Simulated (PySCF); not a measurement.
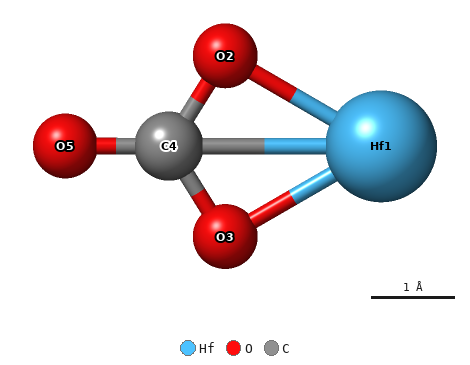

Fig. 1: The structure (ball-and-stick view, seen on its broad side; atoms are numbered from 1 in the order of the input). Sticks mark near contacts. Bond lengths as drawn: C–Hf 2.56 Å, C–O 1.25 to 1.29 Å and Hf–O 2.18 Å.

## CHfO3: a changed input and its effect

System: CHfO3, charge +2.
Method of run A: RKS PBE0, Hf def2-SVP with ECP60, O def2-SVP, C def2-SVP; non-relativistic Hamiltonian with a scalar-relativistic core potential; density fitting (PySCF 2.14.0).

Text and figures count atoms from 1; the logs count them from 0 in places.

## Input, run A
```python
mol = gto.M(atom='''
Hf     0.00000     0.00000     0.00000
O      1.10000     0.00000     1.88210
O     -1.10000     0.00000     1.88210
C      0.00000     0.00000     2.56210
O      0.00000     0.00000     3.81210''',
    basis={'Hf': 'def2-SVP', 'O': 'def2-SVP', 'C': 'def2-SVP'},
    ecp={'Hf': 'def2-SVP'},
    charge=2, spin=0)
mf = dft.RKS(mol, xc='PBE0')
mf.grids.atom_grid = (50, 194)  # f atoms: at least (60, 302), unpruned
mf = mf.density_fit()  # Hf def2-universal-JKFIT, O def2-universal-JKFIT, C def2-universal-JKFIT
mf.conv_tol = 1e-08; mf.max_cycle = 55
mf.kernel(dm0)
```

The script is an equivalent of the set-up of the self-consistent field. The run itself was carried out by a driver, which started from the orbitals of the step before it where there was one and computed the further properties.

Command:
```bash
OMP_NUM_THREADS=2 python <driver script>
```

Hardware: 2 threads of Intel Xeon (Granite Rapids), 32 GiB of memory available, shared host.

## Output (run A)
```
init E= -311.055296426395
  HOMO = -0.686667680761502  LUMO = -0.622960439506264  gap/eV = 1.73356
cycle= 1 E= -310.032362104415  delta_E= 1.02  |g|= 1.22  |ddm|= 2.81
  HOMO = -0.694728161735565  LUMO = -0.618696992084232  gap/eV = 2.06891
cycle= 2 E= -286.682540584314  delta_E= 23.3  |g|= 6.83  |ddm|= 7.29
  HOMO = -0.703065265523655  LUMO = -0.579676392969581  gap/eV = 3.35758
cycle= 3 E= -310.183918917938  delta_E= -23.5  |g|= 1.04  |ddm|= 6.95
  HOMO = -0.657594874996853  LUMO = -0.641945330450801  gap/eV = 0.42585
cycle= 4 E= -307.18333638655  delta_E=    3  |g|= 3.06  |ddm|= 3.48
  HOMO = -0.644164763213998  LUMO = -0.641670964105494  gap/eV = 0.06786
cycle= 5 E= -310.377259079934  delta_E= -3.19  |g|= 0.448  |ddm|= 3.17
cycle= 6 E= -310.286970457437  delta_E= 0.0903  |g|= 0.763  |ddm|= 0.483
  HOMO = -0.645039090175732  LUMO = -0.6308858401752  gap/eV = 0.38513
cycle= 7 E= -310.353773154935  delta_E= -0.0668  |g|= 0.535  |ddm|= 0.205
  HOMO = -0.664172447228303  LUMO = -0.617359381556865  gap/eV = 1.27385
cycle= 8 E= -310.420916793745  delta_E= -0.0671  |g|= 0.169  |ddm|= 0.34
  HOMO = -0.669491041216638  LUMO = -0.617813082110711  gap/eV = 1.40623
cycle= 9 E= -310.427859354249  delta_E= -0.00694  |g|= 0.049  |ddm|= 0.114
  HOMO = -0.67122979781475  LUMO = -0.615661442511098  gap/eV = 1.51209
cycle= 10 E= -310.428618585927  delta_E= -0.000759  |g|= 0.00335  |ddm|= 0.0556
  HOMO = -0.671306677083791  LUMO = -0.615975729555089  gap/eV = 1.50563
cycle= 11 E= -310.428621504737  delta_E= -2.92e-06  |g|= 0.00357  |ddm|= 0.00798
  HOMO = -0.670919889915627  LUMO = -0.616240222234233  gap/eV = 1.48791
cycle= 12 E= -310.428626635207  delta_E= -5.13e-06  |g|= 0.000454  |ddm|= 0.00634
  HOMO = -0.670800422032638  LUMO = -0.616374254004201  gap/eV = 1.48101
cycle= 13 E= -310.428627131456  delta_E= -4.96e-07  |g|= 0.000301  |ddm|= 0.00455
  HOMO = -0.670813721727196  LUMO = -0.616362849649179  gap/eV = 1.48168
cycle= 14 E= -310.428627159994  delta_E= -2.85e-08  |g|= 1.62e-05  |ddm|= 0.000347
  HOMO = -0.670813447189889  LUMO = -0.616364262570257  gap/eV = 1.48164
cycle= 15 E= -310.428627159936  delta_E= 5.88e-11  |g|= 2.33e-05  |ddm|= 3.43e-05
  HOMO = -0.670822160501448  LUMO = -0.616358121741674  gap/eV = 1.48204
Extra cycle  E= -310.428627155517  delta_E= 4.42e-09  |g|= 0.000127  |ddm|= 0.000147
converged SCF energy = -310.428627155517
```

For run B the input was changed thus:
```diff
-Hf     0.00000     0.00000     0.00000
-O      1.10000     0.00000     1.88210
-O     -1.10000     0.00000     1.88210
-C      0.00000     0.00000     2.56210
-O      0.00000     0.00000     3.81210''',
+Hf    -0.00000     0.00000    -0.56199
+O      1.09230    -0.00000     0.94895
+O     -1.09230     0.00000     0.94895
+C      0.00000    -0.00000     1.87195
+O      0.00000    -0.00000     3.02018''',
```

Predict how the results change.

With the same method and basis, run B lies 59.0 kcal/mol lower. The HOMO goes from −18.25 to −19.99 eV. The LUMO goes from −16.77 to −16.26 eV. The SCF takes 10 iterations against 15.

## Output (run B)
```
init E= -310.992493039541
  HOMO = -0.754599040032755  LUMO = -0.628962563621869  gap/eV = 3.41874
cycle= 1 E= -310.188991459368  delta_E= 0.804  |g|= 1.27  |ddm|= 2.95
  HOMO = -0.673367812692426  LUMO = -0.61045018110648  gap/eV = 1.71208
cycle= 2 E= -302.908348664455  delta_E= 7.28  |g|= 5.56  |ddm|= 5.11
  HOMO = -0.765824194145818  LUMO = -0.541920224555206  gap/eV = 6.09274
cycle= 3 E= -310.386988678449  delta_E= -7.48  |g|= 0.758  |ddm|= 4.76
  HOMO = -0.705400361771705  LUMO = -0.612199292863725  gap/eV = 2.53613
cycle= 4 E= -310.513943785507  delta_E= -0.127  |g|= 0.192  |ddm|= 0.851
  HOMO = -0.724990958803481  LUMO = -0.605193391153062  gap/eV = 3.25986
cycle= 5 E= -310.520962356158  delta_E= -0.00702  |g|= 0.0885  |ddm|= 0.161
  HOMO = -0.734755097926197  LUMO = -0.600338805111491  gap/eV = 3.65765
cycle= 6 E= -310.522326156469  delta_E= -0.00136  |g|= 0.0362  |ddm|= 0.0719
  HOMO = -0.733734264100118  LUMO = -0.597155202705196  gap/eV = 3.71651
cycle= 7 E= -310.522615760601  delta_E= -0.00029  |g|= 0.0054  |ddm|= 0.0282
  HOMO = -0.734573928017006  LUMO = -0.597406052215955  gap/eV = 3.73253
cycle= 8 E= -310.52262210027  delta_E= -6.34e-06  |g|= 0.0007  |ddm|= 0.00455
  HOMO = -0.734527951506909  LUMO = -0.597395307055198  gap/eV = 3.73157
cycle= 9 E= -310.52262220538  delta_E= -1.05e-07  |g|= 0.000182  |ddm|= 0.000764
  HOMO = -0.734522098944812  LUMO = -0.597410980797942  gap/eV = 3.73098
cycle= 10 E= -310.52262221237  delta_E= -6.99e-09  |g|= 3.69e-05  |ddm|= 0.000172
  HOMO = -0.734523399730158  LUMO = -0.597412583714348  gap/eV = 3.73098
Extra cycle  E= -310.522622210915  delta_E= 1.46e-09  |g|= 9.22e-05  |ddm|= 9.75e-05
converged SCF energy = -310.522622210915
```

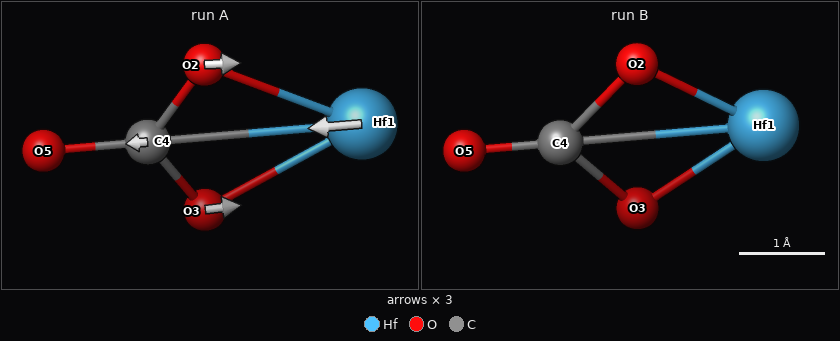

Fig. 2: The two input geometries at one scale (ball-and-stick view, seen at a tilt). The white arrows on the first give the shifts of the atoms after the best rigid fit, magnified 3 times. The largest move after the best rigid fit is that of Hf1, 0.22 Å. By element the largest moves are Hf 0.22 Å, O 0.15 Å, C 0.09 Å. Among the contacts that change: Hf1–O2 2.180 → 1.864 Å, O2–C4 1.293 → 1.430 Å, Hf1–C4 2.562 → 2.434 Å, C4–O5 1.250 → 1.148 Å.

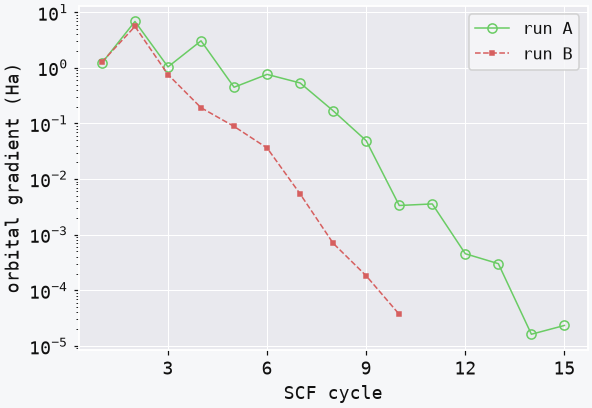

Fig. 3: Convergence of the two runs: orbital gradient against the SCF cycle. Run A takes 15 cycles in all, and run B takes 10.

## The two runs side by side

| quantity | run A | run B |
| --- | --- | --- |
| outcome | converged | converged |
| total energy (hartree) | −310.428627 | −310.522622 |
| HOMO (eV) | −18.25 | −19.99 |
| LUMO (eV) | −16.77 | −16.26 |
| SCF iterations | 15 | 10 |
| basis functions | 88 | 88 |
| wall time (shared host) | 1.2 s | 0.6 s |
